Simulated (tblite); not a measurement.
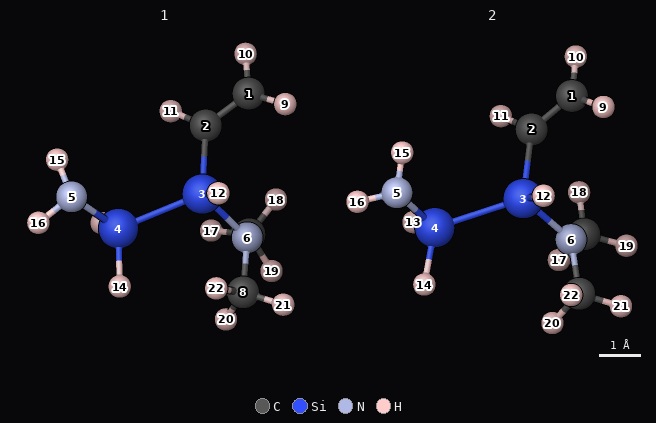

Two geometries of C4H14N2Si2, drawn at one scale. One is the start of a relaxation, the other its converged end. Style: ball-and-stick. Shown at a tilt.

Computed with GFN2-xTB geometry optimisation, gas phase (tblite). 

**Which geometry has the lower energy?**

Structure 2 is the relaxed one. The largest move after the best rigid fit is that of an H atom, 0.95 Å. By element the largest moves are H 0.95 Å, Si 0.30 Å, C 0.20 Å, N 0.12 Å. Near-neighbour distances that change, for instance: Si–Si 2.251 → 2.313 Å, N–Si 1.783 → 1.726 Å, H–N 1.057 → 1.007 Å, C–Si 1.846 → 1.894 Å. Among the angles between lasting bonds that change: Si–N–H 107.9° → 119.0°, Si–N–C 111.0° → 119.3°, Si–N–H 112.1° → 119.3°. Groups turn about C–N by about 40°, C–N by about 30°, N–Si by about 25°. The energy falls by 73.4 kJ/mol in 113 geometry steps. The run took 1.8 s on 1 thread of Arm Neoverse N1, with other jobs on the host.
